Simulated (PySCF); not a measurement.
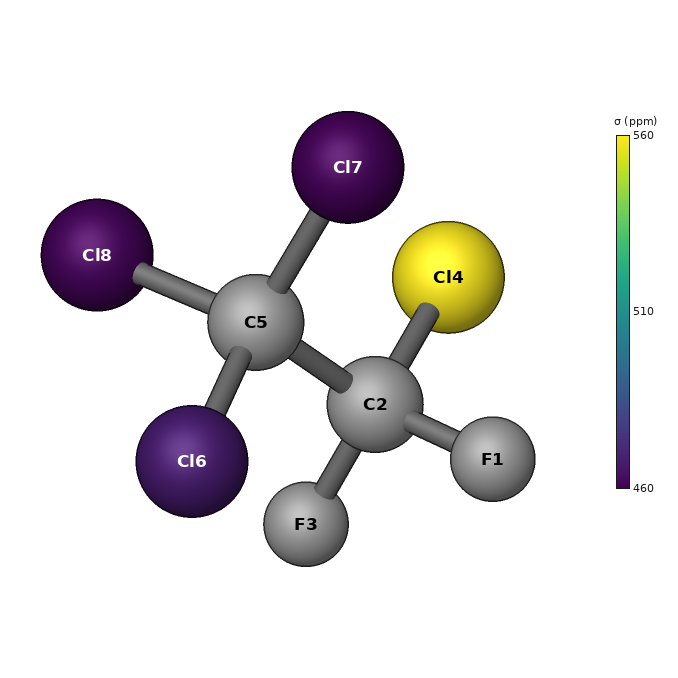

Atoms are coloured by their isotropic NMR shieldings (Cl only, the others grey). Computed geometry: PBE0-D3(BJ)/def2-TZVP optimisation. No frequency run is at hand to confirm it as a minimum. Properties computed with GIAO WP04/pcSseg-2 NMR shielding, non-relativistic, IEF-PCM chloroform (PySCF 2.14.0).

List the isotropic NMR shieldings of the Cl atoms.

| atom | σ (ppm) |
| --- | --- |
| Cl4 | 559.2 |
| Cl6 | 468.2 |
| Cl7 | 461.5 |
| Cl8 | 461.6 |

Cost: the WP04/pcSseg-2 NMR shielding run behind this (8 atoms in its input) took 51 s of wall time on one thread of Arm Neoverse V1, with a peak memory of 1.4 GiB. The host was shared with other jobs, which can slow a run.
